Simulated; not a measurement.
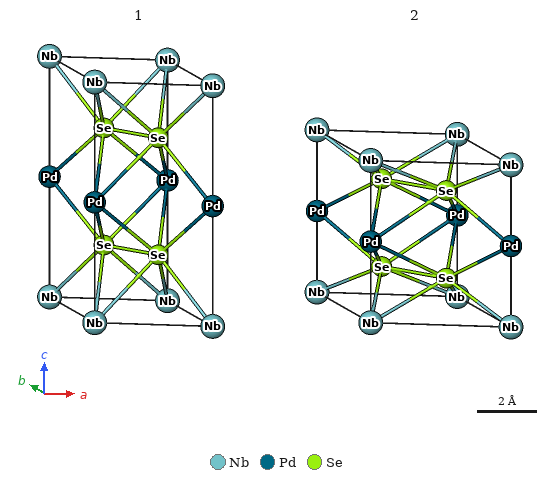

Two geometries of a crystal of NbPdSe4 (a generated structure, set up in P6/mmm) (coarse preliminary run), drawn at one scale. One is the start of a relaxation, the other its converged end. Style: ball-and-stick. Shown: the cell of the calculation, slightly off an axis.

The calculation used DFT PBE, scalar-relativistic, plane waves, PAW. (plane-wave cutoff 420 eV; k-point mesh 6 × 6 × 2; occupations gaussian; smearing width 0.1 eV; no spin polarisation; cell and atoms relaxed; force threshold 0.04 eV/Å; at most 70 steps)

> Which one is relaxed?

Structure 2 is the relaxed one. After 11 accepted moves (15 points after the start) the energy has fallen by 1009 meV per atom. Largest force component: 0.69 eV/Å at the start, 0.0066 eV/Å at the end. Pressure: 14.04 GPa at the start and 0.21 GPa at the end. The line search rejected the trial steps at points 8, 11 of the run, counted from 0. At 2 points the geometry stayed and the basis and grid were re-selected for the new cell (energy shift of 11.8 meV per atom at most each time). The largest moves relative to the cell, 0.15 Å, are those of Se atoms. Pd and Nb stay in place. Cell: a = b 4.048 → 4.813 Å (+18.9 %), c 8.415 → 5.673 Å (−32.6 %). Volume −4.7 %. Among the contacts that change: Se–Se 4.321 → 2.607 Å, Nb–Pd 4.208 → 2.837 Å, Se–Se 4.094 → 3.066 Å, Se–Se 2.337 → 2.779 Å. The space group stays P6/mmm (No. 191). The run took 74 s on 1 thread of AMD EPYC 7R43 64-Core Processor (Zen 3) (shared host), peak memory 0.48 GiB.

Limits of the set-up: the k-point mesh may be coarse for a cell with partly filled bands.
